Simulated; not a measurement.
# TePtS monolayer, Janus: from the cell to its phonons, part 2 of 2

How does TePtS monolayer, Janus vibrate, and is this structure a minimum?

DFT PBE, scalar-relativistic, plane waves, PAW.

So far. Step 4 (Tight relaxation): The largest force component left is 0.13 meV/Å, within the tolerances set. Step 5 (Modes at Γ): Before it was imposed, the acoustic sum rule was missed by 1.6e-4 eV/Å² and the charge sum rule by 9.3e-4 e. Small misses are needed for a sound result but don't prove that mesh and cutoff are converged. The lowest optical mode is real, 167 cm⁻¹.

## Step 6: The dispersion

Stability and thermal properties need the whole zone. Linear response on a 3×3×1 q mesh gives force constants as far as a supercell of that size would, and the tensors from the zone-centre run are typed in so that the long-range dipole term is interpolated apart.

The input, input.yaml:

```yaml
crystal:
  lattice:
    - [3.8107060165, 0.0, 0.0]
    - [-1.9053530082, 3.3001682167, 0.0]
    - [0.0, 0.0, 30.0]
  atoms:
    - { symbol: Pt, position: [0.0, 0.0, 0.3349775758] }
    - { symbol: S, position: [0.3333333333, 0.6666666667, 0.37455889] }
    - { symbol: Te, position: [0.6666666667, 0.3333333333, 0.2871302009] }
  periodic: [true, true, false]
kpoints:
  mp_grid: { grid: [9, 9, 1] }
hamiltonian:
  xc: pbe
scf:
  occupations: { method: fixed }
output:
  eigenvalues: true
phonons:
  method: dfpt
  qmesh: [3, 3, 1]
  temperatures: { t_max: 1000, t_step: 50 }
  qpath:
    path:
      - [0.0, 0.0, 0.0]
      - [0.5, 0.0, 0.0]
      - [0.33333333, 0.33333333, 0.0]
      - [0.0, 0.0, 0.0]
    npoints: 10
  isolated: true
  non_analytic_term:
    high_frequency_dielectric_tensor: [[4.8015, 0.0, 0.0], [0.0, 4.8015, 0.0], [0.0, 0.0, 1.1658]]
    born_effective_charges:
      - { species: Pt, tensor: [[2.2784, 0.0, 0.0], [0.0, 2.2784, 0.0], [0.0, 0.0, -0.0257]] }
      - { species: S, tensor: [[-2.1889, 0.0, 0.0], [0.0, -2.1889, 0.0], [0.0, 0.0, -0.0041]] }
      - { species: Te, tensor: [[-0.0895, 0.0, 0.0], [0.0, -0.0895, 0.0], [0.0, 0.0, 0.0299]] }
    source: "zone-centre run at this cell"
```

The run is started by

```console
dft run input.yaml --threads 8 --pin off --max-ram 14336MiB --backend cpu --events-out ev --progress --plain --runs-dir out
```

Numbers of over 12 decimals in the logs are rounded to 6 here.

The program printed:

```text
Warning: phonons: the dynamical matrix that this run interpolates holds no multipole term above the dipole-dipole one, and a site of this crystal is no centre of inversion, so its interpolated transverse optical and acoustic branches and sound speeds can stay off near Gamma, and the density of states and the thermodynamics with them. What a run solves at a wave vector of phonons.qpoints, Gamma apart, where the deck admits one, is free of this, and under fd what a larger phonons.supercell samples
[...]
Crystal: 3 atoms, lattice volume = 377.279 Å³
Basis set: ecut = 420 eV, 7361 PW (Γ), exchange–correlation on 54×54×432 points (8 copies of the dense FFT grid, shifted against one another)
Bands: 24, of which v1, the nominal top of the filled ones, is band 20 counted from 1 (19 counted from 0)
Symmetry: 6 space group operations
k-points: 12 of 81 (time reversal used)
[...]
SCF iter   1: F=—  HF=-20405.860949 eV  |F-HF|=—  |Δ(HF+E_count)|=         —  Δρ=1.49e-3  dr2=9.54e-3  ethr=1.77e-3  ⟨swp⟩=8.3  Hψ=1684  notcnv=0  defer=24
[...]
SCF iter  15: F=-20405.861220 eV  HF=-20405.861220 eV  |F-HF|=8.73e-11  |Δ(HF+E_count)|=  1.46e-11  Δρ=1.46e-8  dr2=1.09e-12  ethr=1.00e-12  ⟨swp⟩=23.5  Hψ=2758  notcnv=0
SCF 1 converged in 15 iterations: F = -20405.861220 eV  dr2 = 1.09e-12
[...]
DFPT response loops at q = (0, 0, 0) (fractional): preconditioner auto → none (the input reference at scf.mixing.eps_inf says where Resta's filter doesn't serve); β = 0.50; Broyden in place of MSR1
[...]
SCF converged after 15 iterations
Free energy (F): -20405.861220 eV
[...]
Internal energy: -20405.861220 eV  (E = F + TS)
E sigma→0 (E₀):  -20405.861220 eV
Fermi energy:    -5.518792 eV
[...]
--- Band table (eV; the first three rows and the last of 12) ---
  k-point 0: bands = [... 16 lower, -7.1894, -5.9737, -5.6220, -5.6220, -2.7039 (-2.7039°), -2.7039 (-2.7039°), -1.6311, -0.5995]
  k-point 1: bands = [... 16 lower, -7.3809, -6.1198, -5.6637, -5.5888, -3.5013, -2.9077, -1.3327, -0.2950]
  k-point 2: bands = [... 16 lower, -7.8199, -6.3505, -5.9532, -5.6189, -4.3951, -3.1523, -0.7161, -0.3171]
  k-point 11: bands = [... 16 lower, -8.5379, -7.5718, -6.9627, -6.5427, -4.6260, -3.4408, -0.3893, 1.4249]
  ° read free of the cell's end (the report's vacuum.weakly_bound_levels)
--- Phonons (Γ-DFPT): 6 representative perturbations + reference (Σ response iterations 31) ---
  ASR residual: 1.869e-5 → 0.000e0 eV/Å²; symmetrization residual: 1.728e-5 eV/Å²
  ASR residual per site (eV/Å²): 1.87e-5 8.72e-6 1.72e-5
  Γ frequencies (cm⁻¹): 0.00 0.00 0.00 167.30 167.30 177.90 240.86 240.86 285.31
--- Phonons (arbitrary-q DFPT): 3 irreducible q on the 3×3×1 mesh ---
  q = [0.0000, 0.0000, 0.0000] (star 1, of the zone-centre solve; hermiticity 2.34e-6, symmetrization 1.01e-10): 0.00 0.00 0.00 167.30 167.30 177.90 240.86 240.86 285.31
  q = [0.0000, 0.3333, 0.0000] (star 6, 9 solved perturbations on 45 of 81 k-point pairs; hermiticity 1.81e-6, symmetrization 4.56e-10): 51.88 71.18 104.52 170.65 172.92 186.82 232.98 255.48 275.07
  q = [0.3333, 0.3333, 0.0000] (star 2, 6 solved perturbations in 192 linear systems a pass and spin channel, the states on 45 of 81 k-point pairs; hermiticity 1.88e-6, symmetrization 1.27e-7): 72.53 109.74 115.89 166.78 181.78 184.68 244.74 249.21 262.72
  sum rule: each row above includes the acoustic sum rule's correction from the zone centre's row sums; it moved no ω² by more than (0.27 cm⁻¹)²
  mesh force constants: q→R imaginary residual 1.47e-16; ASR residual 1.869e-5 → 0.000e0 eV/Å²; symmetrization residual 1.421e-14 eV/Å²
  interpolated dispersion: 31 rows × 9 modes
  density of states and harmonic sums: on the 21×21×1 q-mesh, interpolated from the force constants of a 3×3×1 supercell (with the dipole–dipole term of supplied tensors)
  largest difference from the sums on the solved wave vectors: F 7.79e-2 eV, S 9.79e-5 and C_V 1.99e-5 eV/K
  zero-point energy: 0.093815 eV/cell   skipped modes (ω ≤ 0): 9, of them read as no rigid motion or as one in doubt: 6 (9.524e-2 modes/cell left out, lowest -9.99 cm⁻¹)   left out of the sums: 1.13e-2 of the cell's modes: C_V's classical limit lies that fraction below 3 k_B per atom; for a crystal, a wire or a layer, F and S can be off by more, and a phonons.interpolated_qmesh denser along its periods is the remedy for the sampling
```

It took 67 s on 8 threads of Intel Xeon Platinum 8488C (Sapphire Rapids), shared host; peak memory 2 GiB; 7.7 min of CPU time.

Numbers from this step:

- sum-rule residual before enforcement: 1.87e-5 eV/Å²
- lowest frequency on the path: -10.04 cm⁻¹
- highest frequency on the path or at a solved wavevector: 285.3 cm⁻¹
- lowest mode on the q mesh (acoustic modes at Γ apart): 51.88 cm⁻¹

Frequencies (cm⁻¹) solved at each irreducible wavevector; negative means imaginary. Frequencies by wavevector, by row:

| q in reciprocal lattice units | star | mode 1 | mode 2 | mode 3 | mode 4 | mode 5 | mode 6 | mode 7 | mode 8 | mode 9 |
| --- | --- | --- | --- | --- | --- | --- | --- | --- | --- | --- |
| 0 0 0 | 1 | 0 | 0 | 0 | 167.3 | 167.3 | 177.9 | 240.9 | 240.9 | 285.3 |
| 0 0.3333 0 | 6 | 51.9 | 71.2 | 104.5 | 170.7 | 172.9 | 186.8 | 233 | 255.5 | 275.1 |
| 0.3333 0.3333 0 | 2 | 72.5 | 109.7 | 115.9 | 166.8 | 181.8 | 184.7 | 244.7 | 249.2 | 262.7 |

Interpolated from a 3×3×1 q mesh, with the LO-TO term (at Γ the limit along the path; where Γ stands inside the path, tables give the limit on arrival). Phonon branches along the path, in cm⁻¹:

| point | branch 1 | branch 2 | branch 3 | branch 4 | branch 5 | branch 6 | branch 7 | branch 8 | branch 9 |
| --- | --- | --- | --- | --- | --- | --- | --- | --- | --- |
| Γ | 0 | 0 | 0 | 167 | 167 | 178 | 241 | 241 | 285 |
| M | 78 | 89 | 120 | 168 | 173 | 186 | 232 | 251 | 274 |
| K | 72 | 110 | 116 | 167 | 182 | 185 | 245 | 249 | 263 |
| Γ | 0 | 0 | 0 | 167 | 167 | 178 | 241 | 241 | 285 |

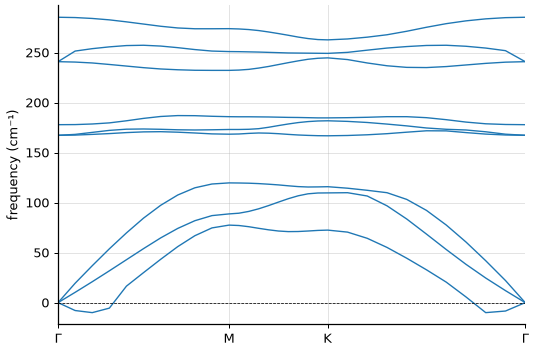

Phonon branches along the path.

The phonon density of states has structure finer than the step of the table below, so its rows give means over 25 cm⁻¹, whole bins alone (the curve runs from -12.5 to 288 cm⁻¹). Peaks (cm⁻¹: height): 72.5: 0.0483, 117.5: 0.0539, 172.5: 0.204, 187.5: 0.133, 237.5: 0.0963, 252.5: 0.106, 272.5: 0.0790.

Tetrahedra on a 21×21×1 mesh, mean over bins of 5 cm-1. Interpolated from a 3×3×1 q mesh. Phonon density of states against wavenumber; means over each step:

| wavenumber (cm⁻¹) | phonon density of states (1/cm⁻¹/cell) |
| --- | --- |
| 0 | 0.00591 |
| 25 | 0.0123 |
| 50 | 0.0225 |
| 75 | 0.0333 |
| 100 | 0.0311 |
| 125 | 0.0149 |
| 150 | 0 |
| 175 | 0.107 |
| 200 | 0.0133 |
| 225 | 0.0260 |
| 250 | 0.0551 |
| 275 | 0.0388 |

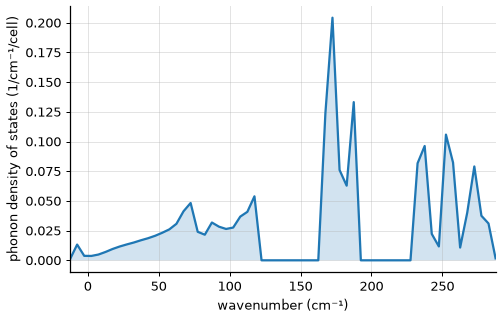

Phonon density of states, plotted against wavenumber.

The partial phonon density of states has structure finer than the step of the table below, so its rows give means over 20 cm⁻¹, whole bins alone (the curve runs from -21.9 to 304 cm⁻¹). Peaks (cm⁻¹: height): Pt 72.3: 0.0313, 170.7: 0.0944, 185.0: 0.0539; S 236.3: 0.0952, 252.6: 0.104, 275.2: 0.0695; Te 72.3: 0.0252, 115.4: 0.0352, 170.7: 0.0987, 185.0: 0.0778.

Phonopy on the run's constants, 17x17x1 mesh, Gaussian sigma 2.3 cm-1. Interpolated from a 3×3×1 q mesh. Partial phonon density of states against wavenumber; means over each step; values in 1/cm⁻¹/cell:

| wavenumber (cm⁻¹) | Pt | S | Te |
| --- | --- | --- | --- |
| 0 | 0.00230 | 4.2e-4 | 0.00161 |
| 20 | 0.00538 | 9.6e-4 | 0.00391 |
| 40 | 0.00927 | 0.00155 | 0.00710 |
| 60 | 0.0151 | 0.00209 | 0.0121 |
| 80 | 0.0163 | 0.00162 | 0.0142 |
| 100 | 0.0126 | 7.5e-4 | 0.0157 |
| 120 | 0.00762 | 2.3e-4 | 0.0165 |
| 140 | 0 | 0 | 0 |
| 160 | 0.0159 | 0.00141 | 0.0150 |
| 180 | 0.0517 | 0.00329 | 0.0601 |
| 200 | 0.00109 | 2.1e-5 | 0.00158 |
| 220 | 2.1e-4 | 0.00200 | 3.4e-5 |
| 240 | 0.00547 | 0.0555 | 5.5e-4 |
| 260 | 0.00226 | 0.0451 | 4.9e-4 |
| 280 | 0.00329 | 0.0347 | 3.0e-4 |

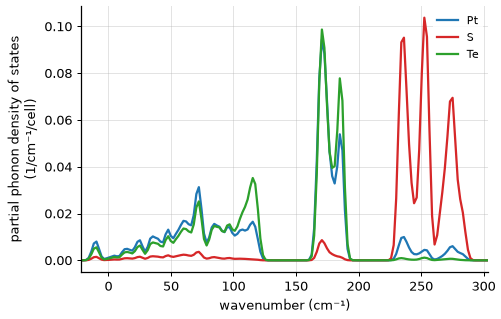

Partial phonon density of states, plotted against wavenumber.

Symmetry leaves 3 wavevectors to solve. The lowest mode among them, the acoustic zeros apart, lies at q = (0, 0.333, 0) and is real, 51.9 cm⁻¹. Between them the interpolated path dips to 10i cm⁻¹.

## Step 7: Isotope substitution, element S, natural mass 32.06 amu

An isotope changes the mass and not the force constants, so no new electronic calculation is needed; the shifts show which modes move this element.

The same force constants with the mass of S changed from 32.060 to 33.968 u (phonopy, no LO-TO term). Both lists are sorted by frequency; levels can cross, so a row need not hold one and the same mode. Modes under 3 cm⁻¹ are left out. Isotope shifts, by row:

```
              q  rank  natural mass (cm⁻¹)  changed mass (cm⁻¹)
          0 0 0     4                167.3                166.8
          0 0 0     5                167.3                166.8
          0 0 0     6                177.9                177.7
          0 0 0     7                240.9                235.3
          0 0 0     8                240.9                235.3
          0 0 0     9                285.3                278.2
     0 0.3333 0     1                51.87                51.75
     0 0.3333 0     2                71.18                71.06
     0 0.3333 0     3                104.5                104.4
     0 0.3333 0     4                170.7                170.3
     0 0.3333 0     5                172.9                172.8
     0 0.3333 0     6                186.8                186.8
     0 0.3333 0     7                  233                227.2
     0 0.3333 0     8                255.5                248.6
     0 0.3333 0     9                275.1                  268
0.3333 0.3333 0     1                72.53                 72.4
0.3333 0.3333 0     2                109.7                109.7
0.3333 0.3333 0     3                115.9                115.9
0.3333 0.3333 0     4                166.8                166.8
0.3333 0.3333 0     5                181.8                181.6
0.3333 0.3333 0     6                184.7                184.7
0.3333 0.3333 0     7                244.7                237.8
0.3333 0.3333 0     8                249.2                242.3
0.3333 0.3333 0     9                262.7                255.7
```

A mode of this element alone would shift by -2.85 %. The highest zone-centre frequency without the field goes from 285.3 to 278.2 cm⁻¹ (-2.5 %). The product of the frequency ratios over all optical modes at Γ is 0.924; the product rule, (m/m′)^(3k/2) (M′/M)^(3/2) with k = 1 such atoms and M the mass of the cell, gives 0.924.

## Step 8: Another isotope, element Te, natural mass 127.6 amu

The same for Te, from 127.60 to 129.91 u.

The same force constants with the mass of Te changed from 127.600 to 129.906 u (phonopy, no LO-TO term). Both lists are sorted by frequency; levels can cross, so a row need not hold one and the same mode. Modes under 3 cm⁻¹ are left out. Isotope shifts, by row:

| q | rank | natural mass (cm⁻¹) | changed mass (cm⁻¹) |
| --- | --- | --- | --- |
| 0 0 0 | 4 | 167.3 | 166.3 |
| 0 0 0 | 5 | 167.3 | 166.3 |
| 0 0 0 | 6 | 177.9 | 176.9 |
| 0 0 0 | 7 | 240.9 | 240.8 |
| 0 0 0 | 8 | 240.9 | 240.8 |
| 0 0 0 | 9 | 285.3 | 285.3 |
| 0 0.3333 0 | 1 | 51.87 | 51.69 |
| 0 0.3333 0 | 2 | 71.18 | 70.9 |
| 0 0.3333 0 | 3 | 104.5 | 104 |
| 0 0.3333 0 | 4 | 170.7 | 169.8 |
| 0 0.3333 0 | 5 | 172.9 | 172.2 |
| 0 0.3333 0 | 6 | 186.8 | 185.9 |
| 0 0.3333 0 | 7 | 233 | 233 |
| 0 0.3333 0 | 8 | 255.5 | 255.4 |
| 0 0.3333 0 | 9 | 275.1 | 275 |
| 0.3333 0.3333 0 | 1 | 72.53 | 72.28 |
| 0.3333 0.3333 0 | 2 | 109.7 | 109 |
| 0.3333 0.3333 0 | 3 | 115.9 | 115.3 |
| 0.3333 0.3333 0 | 4 | 166.8 | 166.4 |
| 0.3333 0.3333 0 | 5 | 181.8 | 181.1 |
| 0.3333 0.3333 0 | 6 | 184.7 | 183.7 |
| 0.3333 0.3333 0 | 7 | 244.7 | 244.7 |
| 0.3333 0.3333 0 | 8 | 249.2 | 249.2 |
| 0.3333 0.3333 0 | 9 | 262.7 | 262.7 |

A mode of this element alone would shift by -0.89 %. The highest zone-centre frequency without the field goes from 285.3 to 285.3 cm⁻¹ (+0.0 %). The product of the frequency ratios over all optical modes at Γ is 0.983; the product rule, (m/m′)^(3k/2) (M′/M)^(3/2) with k = 1 such atoms and M the mass of the cell, gives 0.983.

## Step 9: Outcome

```
space group after relaxation (within 0.01 Å)            : P3m1
area per atom                                           : 4.19 Å²
gap on the k-mesh                                       : 0.893 eV
highest optical mode at the zone centre (no LO-TO term) : 285 cm⁻¹
lowest optical zone-centre mode                         : 167 cm⁻¹
largest Born charge (third of the trace)                : 1.51 e
lowest mode on the q mesh (acoustic modes at Γ apart)   : 51.9 cm⁻¹
highest frequency on the path or at a solved wavevector : 285 cm⁻¹
imaginary modes on the 3×3×1 q mesh                     : none
```

What this shows: No mode is imaginary at the 3 irreducible wavevectors solved, but between them the interpolated path dips to 10.0i cm⁻¹, so stability is not settled. Without the field, the optical modes at Γ span 167 to 285 cm⁻¹. The highest mode in this list at Γ, 285.3 cm⁻¹, is mostly motion of S (87 % of the kinetic energy). The strongest infrared line is at 241 cm⁻¹. Averaged over orientations, the strongest Raman line at 532 nm and 300 K is at 285 cm⁻¹. The tensors are the static, non-resonant ones, while 532 nm light (2.33 eV) lies above the computed gap. In a sheet or slab the interpolated bending branch near Γ is rough, since the rotational sum rule isn't imposed. Dielectric tensors refer to the cell with its vacuum. The program warns that the interpolation holds no quadrupole term, so branches close to Γ can be off in this crystal. Spin-orbit coupling is left out, which can matter for the heavy elements here. The starting cell was built on a prototype and not taken from a measurement. These are harmonic frequencies at zero temperature: anharmonic shifts, linewidths and thermal expansion are left out.

[Logs are printed without paths, hosts, clocks, repeated set-up lines and the standing remarks that a program may print on its own settings, such as how far it seeks lower states.]

[Hosts, paths, dates, database ids (printed as entryN), source tags and the programs' standing remarks are cut or masked in the printed files.]
